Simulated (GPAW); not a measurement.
# Deformation density of CsI

CsI (space group Pm3̄m, No. 221), a = 4.676 Å. Plotted is the density by PBE in GPAW (a 450 eV cutoff and 4 × 4 × 4 k-points) minus the superposed densities of free spherical atoms, in a plane that holds the shortest Cs–I distance. The geometry is the one relaxed with PBE. Green marks more electrons than in the free atoms, pink fewer; grey discs hide the 0.65 Å about each nucleus in or near the plane.

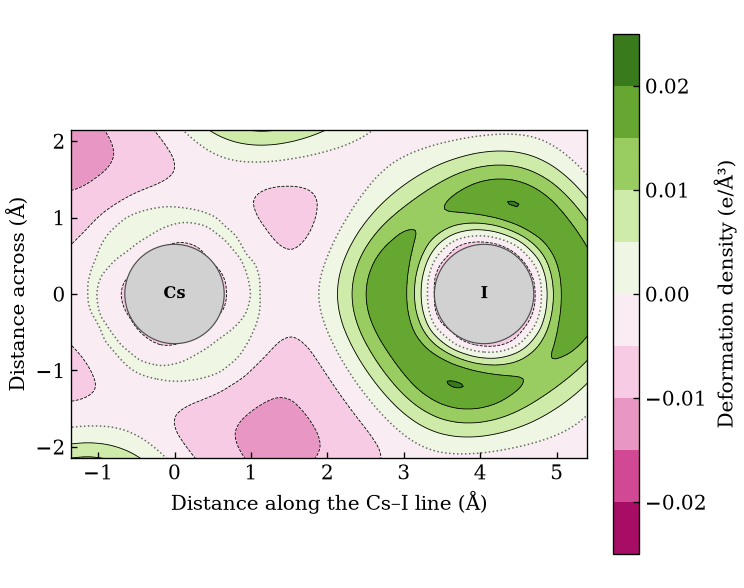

Cs and I are 4.05 Å apart. Along the line between them the deformation density peaks 1.26 Å from I, at 0.021 e/Å³; halfway it is 0.002 e/Å³. Hardly any density gathers halfway, as is usual where the bonding is mostly ionic. Summed over the region nearest to each atom, the charges are I −0.27 e and Cs +0.27 e (positive: electrons lost). In the whole cell, more than half an ångström from the nuclei, the deformation density runs from −0.013 to 0.021 e/Å³.

Values given without a source come from calculations.

Cost of the run (GPAW, SCF and density, PBE, CsI, 2 atoms, k-mesh 4×4×4, cutoff 450 eV): 4.5 s of wall time on 4 MPI ranks of Arm Neoverse V2, shared host.
